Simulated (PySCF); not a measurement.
**CH2B2: single-point calculation**

- system: CH2B2, SMILES B#CB
- method: RKS r2SCAN-D4/def2-TZVPP, density fitting (PySCF 2.14.0)

The geometry is a minimum found at another level. The geometry comes from this level: PBE0-D4/def2-TZVP.

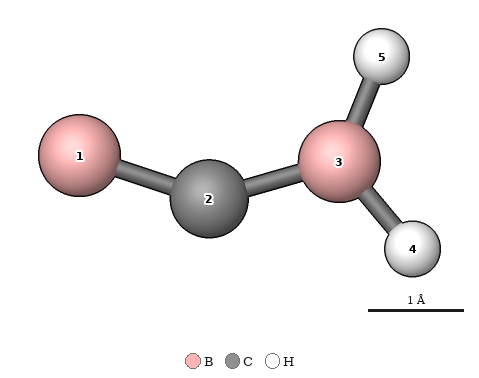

*The structure (ball-and-stick view, seen on its broad side; atoms are numbered from 1 in the order of the input).*

### Input file
```python
import json, numpy as np
from pyscf import gto, scf, dft, mp, cc
EV, BOHR = 27.211386245988, 0.529177210903
mol = gto.M(atom="""
B -0.198835 -0.869463 1.971984
C -0.338924 -0.571586 0.563226
B 0.088060 0.267714 -0.506588
H -0.433756 0.012247 -1.569456
H 0.879506 1.163708 -0.458714
""", basis="def2-tzvpp", charge=0, spin=0, max_memory=4335, verbose=0)
def mean_field(mol, dm=None):
    mf = dft.RKS(mol, xc="r2scan").density_fit()
    mf.conv_tol = 1e-9; mf.grids.level = 4
    mf.kernel(dm0=dm)
    if not mf.converged: mf = mf.newton().run(mf.mo_coeff, mf.mo_occ)
    assert mf.converged
    return mf
def d4(mol):
    from pyscf.dispersion.dftd4 import DFTD4Dispersion
    real = gto.M(atom=[(mol.atom_pure_symbol(i), mol.atom_coord(i)) for i in range(5)], unit='B', charge=mol.charge, spin=None, basis='def2-svp', verbose=0)
    r = DFTD4Dispersion(real, xc="r2scan", atm=True).get_dispersion(grad=True); return r["energy"], r["gradient"]
def energy_and_gradient(mol, dm=None):
    mf = mean_field(mol, dm); e, g = d4(mol)
    return mf, (mf.e_tot + e) * EV, (mf.nuc_grad_method().kernel()[:5] + g) * EV / BOHR
out = {}
mf = mean_field(mol); e = d4(mol)[0]
out.update(energy=(mf.e_tot + e) * EV, converged=True, dispersion=e * EV)
out['s2'] = mf.spin_square()[0]; out['nelec'] = mol.nelec
print(f"Total energy {out['energy']:.6f} eV, <S^2> {out['s2']:.4f}")
json.dump(out, open("out.json", "w"), default=float)
```

Run on 2 threads of Intel Xeon, 31 GiB of memory available, shared host.

Command:
```bash
OMP_NUM_THREADS=2 python run.py
```

### Output
```
Total energy -2414.657390 eV, <S^2> 0.0000
```

### Results in brief

| quantity | value |
| --- | --- |
| outcome | converged |
| total energy | −2414.6574 eV |
| dispersion energy | −0.0158 eV |
| wall time | 8.3 s (CPU time 16 s) |
| peak memory | 0.5 GiB |
